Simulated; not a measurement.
## Electronic structure of C$_{8}$H$_{14}$HfS$_{3}$ (HfCp(SMe)3) in real space

Input file:

```
crystal:
  periodic: [false, false, false]
  atoms:
    - {symbol: Hf, position_ang: [-0.003032, -0.071211, -0.659523]}
    - {symbol: C, position_ang: [-0.363799, 1.069013, 1.575202]}
    - {symbol: C, position_ang: [0.981954, 0.615551, 1.554046]}
    - {symbol: C, position_ang: [0.965205, -0.808496, 1.547294]}
    - {symbol: C, position_ang: [-0.388810, -1.232759, 1.556971]}
    - {symbol: C, position_ang: [-1.210936, -0.071961, 1.567940]}
    - {symbol: H, position_ang: [-0.687575, 2.110841, 1.578154]}
    - {symbol: H, position_ang: [1.872127, 1.244753, 1.558264]}
    - {symbol: H, position_ang: [1.845452, -1.453584, 1.528659]}
    - {symbol: H, position_ang: [-0.741679, -2.264017, 1.554629]}
    - {symbol: H, position_ang: [-2.301819, -0.064960, 1.570814]}
    - {symbol: S, position_ang: [2.085340, 0.470539, -1.808799]}
    - {symbol: C, position_ang: [2.756754, 2.021145, -1.096223]}
    - {symbol: H, position_ang: [3.318827, 2.533063, -1.889937]}
    - {symbol: H, position_ang: [3.445683, 1.795807, -0.268901]}
    - {symbol: H, position_ang: [1.959211, 2.692308, -0.746817]}
    - {symbol: S, position_ang: [-1.519185, 1.557306, -1.671841]}
    - {symbol: C, position_ang: [-3.073889, 1.718200, -0.718010]}
    - {symbol: H, position_ang: [-3.588373, 0.750940, -0.633028]}
    - {symbol: H, position_ang: [-3.725563, 2.415490, -1.262578]}
    - {symbol: H, position_ang: [-2.883217, 2.127166, 0.285127]}
    - {symbol: S, position_ang: [-0.603118, -2.169360, -1.761051]}
    - {symbol: C, position_ang: [0.325197, -3.527248, -0.951285]}
    - {symbol: H, position_ang: [0.593514, -4.256065, -1.729610]}
    - {symbol: H, position_ang: [-0.309941, -4.027378, -0.204707]}
    - {symbol: H, position_ang: [1.251692, -3.175082, -0.474782]}
basis:
  gaussian: {orbitals: def2-TZVP, fitting: {mean_field: def2-universal-jkfit}, initial_orbitals: start.molden}
hamiltonian: {xc: pbe0, dispersion: d4}
scf: {omitted_lower_state_checks: [starts]}
output: {forces: true, orbitals: {seedname: orbitals}}
```

Command:

```sh
dft run in.yaml --threads 2 --pin off --events-out ev --progress --plain --max-ram 31744MiB --backend cuda --devices 0, --max-vram 18GiB
```

Geometry: r2SCAN-D4/def2-SVP; core potentials replace the inner electrons of Hf.

Theory: RKS PBE0-D4/def2-TZVP.

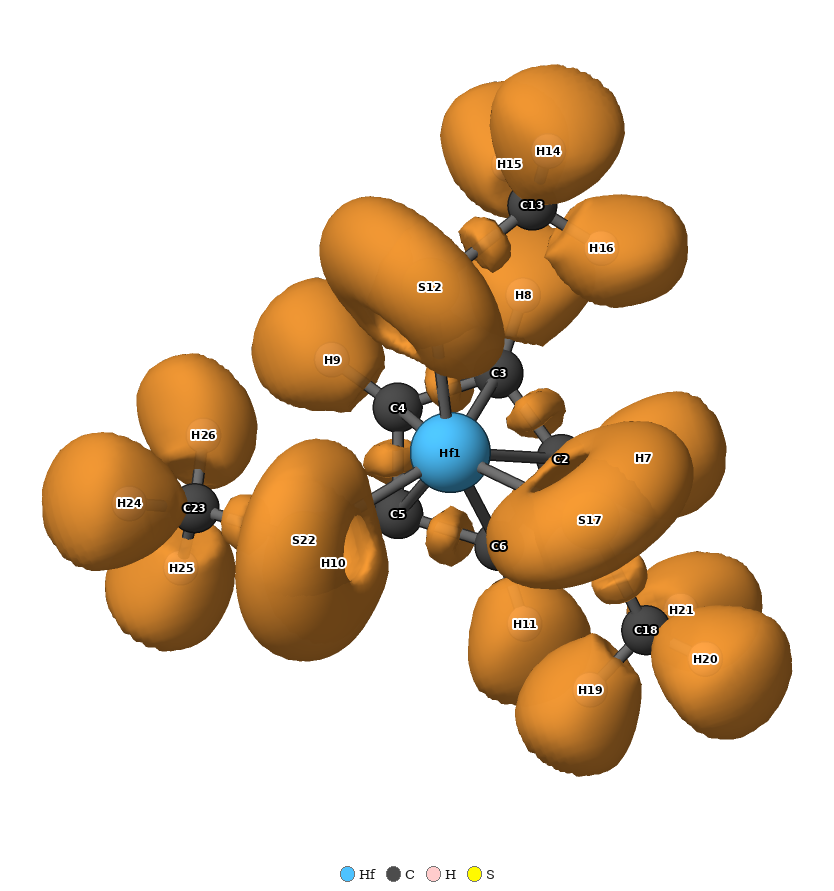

Figure 1. Isosurface of the ELF at 0.8 (orange), seen across its widest extent. Only the valence region is drawn (cores and ρ < 0.01 e/Å³ removed).

Question: Describe the localisation domains.

Answer: The ELF exceeds this value in five regions between bonded C–C atoms (shared pairs), three regions between bonded C–S atoms (shared pairs), 14 regions around hydrogen nuclei and three regions wrapped around S (the valence shell of each).


C–C (1.42 Å): the ELF peaks at about 0.95 between the atoms, as expected for a covalent bond. C–S (1.83 Å): the ELF peaks at about 0.90 between the atoms, as expected for a shared electron pair.

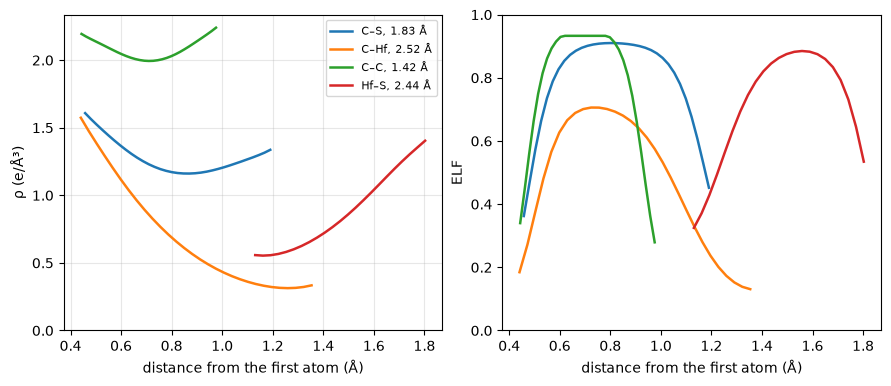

Figure 2. Electron density and electron localisation function along straight lines between neighbouring atoms. The curves leave out the atomic cores.

Question: Compare the contacts.

Answer: C–S (1.83 Å): the density is about 1.2 e/Å³ at the midpoint; the ELF peaks at about 0.90 between the atoms (a shared electron pair).
C–Hf (2.52 Å): ρ is about 0.31 e/Å³ halfway; the ELF peaks at about 0.70 in the valence shell of C, 0.7 Å from its nucleus, and is about 0.15 at the midpoint.
C–C (1.42 Å): ρ is about 2 e/Å³ halfway; the ELF peaks at about 0.95 between the atoms; a covalent bond.
Hf–S (2.44 Å): ρ is about 0.57 e/Å³ halfway; the ELF peaks at about 0.90 in the valence shell of S, 0.9 Å from its nucleus, and is about 0.50 at the midpoint.

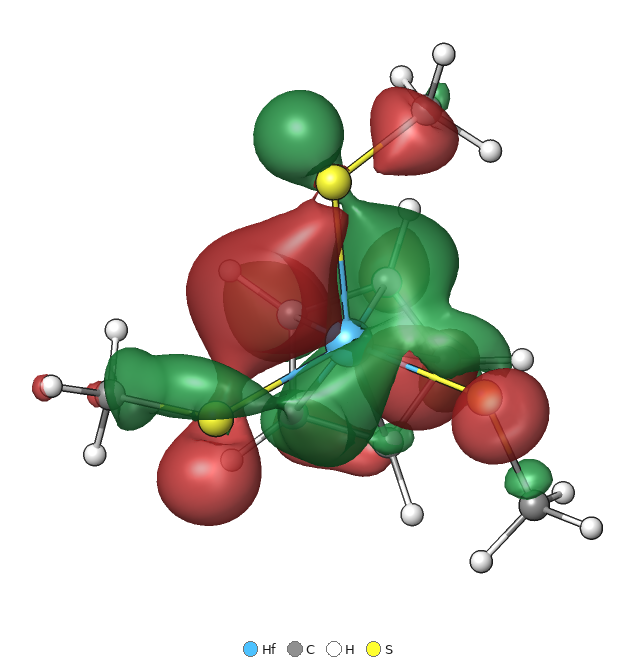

Figure 3. One frontier orbital at ±0.08 Å⁻³ᐟ² (green and red are the two phases), seen across its widest extent.

Question: Which orbital is it: HOMO or LUMO?

Answer: The LUMO, at −1.45 eV. Its weight (Hirshfeld) is mainly on Hf1 (about 45 %), S22 (about 10 %), S12 (about 10 %) and C4 (about 5 %).

The PBE0-D4/def2-TZVP single point behind this (26 atoms in its input) took 5.5 s of wall time on one NVIDIA H100 GPU, with 2 threads of AMD EPYC 7R13. The host and GPU were shared, and the program was a development build.
